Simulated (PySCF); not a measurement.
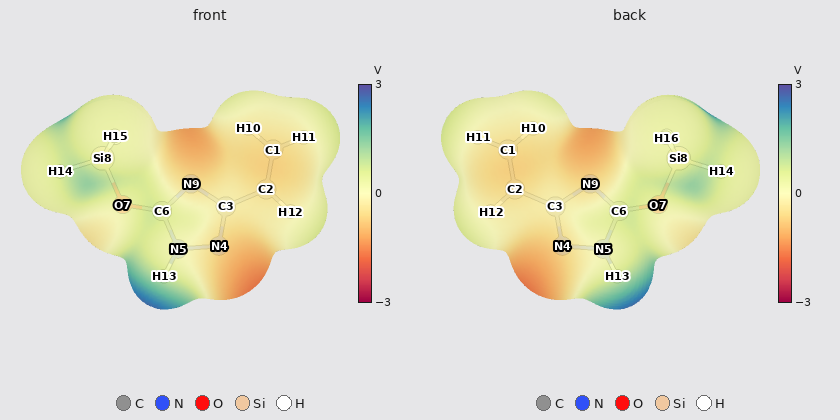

The picture shows: C4H7N3OSi (SMILES C=Cc1n[nH]c(O[SiH3])n1). The electrostatic potential painted on the density surface at 0.002 e/bohr³, seen from the front and from behind; the colour scale runs from red (negative) to blue (positive).

Geometry: GFN2-xTB.

All numbers below come from B3LYP/def2-SVPD, SCF density, gas phase in PySCF.

```
atom    x (Å)    y (Å)    z (Å)
   C   2.8428   0.9135   0.3481
   C   2.4925  -0.3076  -0.0339
   C   1.1170  -0.7151  -0.1915
   N   0.7692  -1.9265  -0.5743
   N  -0.5776  -1.8900  -0.5962
   C  -0.9831  -0.6533  -0.2238
   O  -2.2482  -0.3258  -0.1555
  Si  -2.7647   1.1833   0.2955
   N   0.0478   0.1037   0.0357
   H   2.0932   1.6565   0.5591
   H   3.8740   1.2005   0.4583
   H   3.2162  -1.0786  -0.2542
   H  -1.1211  -2.6958  -0.8580
   H  -4.1895   0.9149   0.1544
   H  -2.3330   1.4536   1.6620
   H  -2.2430   2.1757  -0.6370
```

**Where is the surface potential most negative and most positive?**

The most negative region (about −1.6 V) lies over N4, the most positive (about +2.6 V) over H13. N4 is a likely acceptor of a hydrogen bond.

The TDDFT B3LYP/def2-SVPD run behind this (16 atoms in its input) took 1.9 min of wall time on one thread of Arm Neoverse N1, with a peak memory of 0.98 GiB. The host was shared with other jobs.
